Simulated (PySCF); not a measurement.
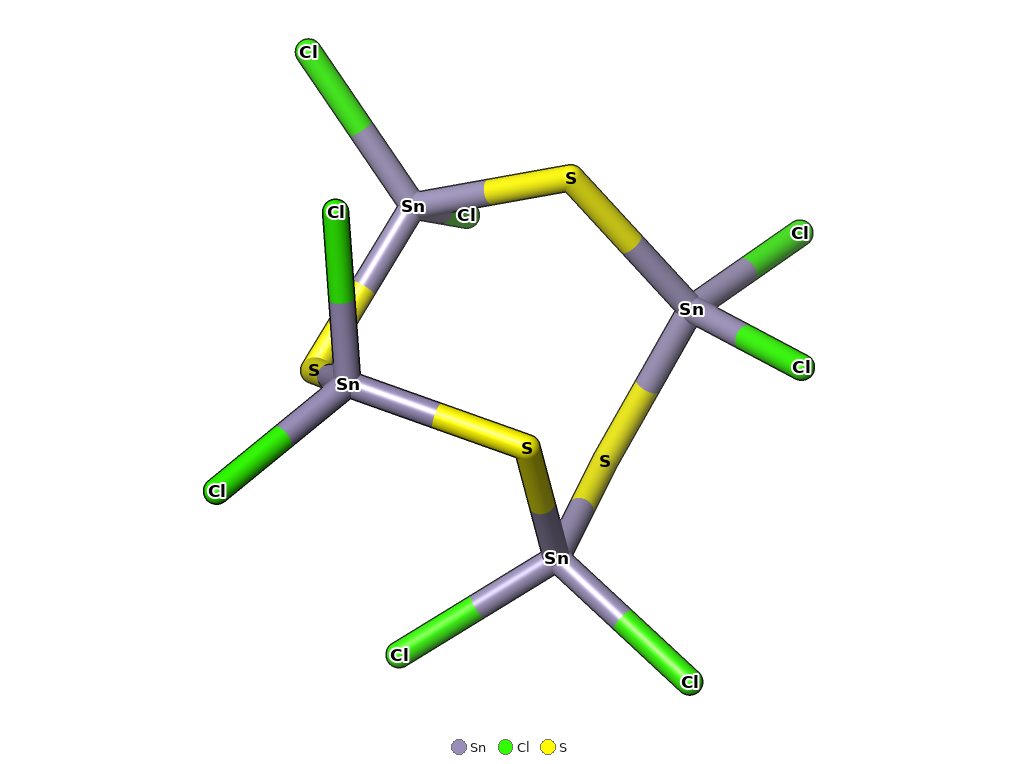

A stick model of a molecule. Every bond is drawn as one stick, whatever its order.

The computed structure is the end point of a PBE0-D3(BJ)/def2-SVP optimisation. No frequency run is at hand to confirm it as a minimum.

> What is the molecular formula?

Sn₄S₄Cl₈, 16 atoms: 4 tin, 4 sulfur and 8 chlorine.

> Count the bonded pairs by element.

8 Cl–Sn, 8 S–Sn.

> Write the SMILES.

[Cl][Sn]1([Cl])[S][Sn]([Cl])([Cl])[S][Sn]([Cl])([Cl])[S][Sn]([Cl])([Cl])[S]1

The PBE0-D3(BJ)/def2-SVP geometry optimisation behind this (16 atoms in its input) took 21 min of wall time on 2 threads of AMD EPYC 7R43, with a peak memory of 5 GiB. The host was shared with other jobs, which can slow a run.
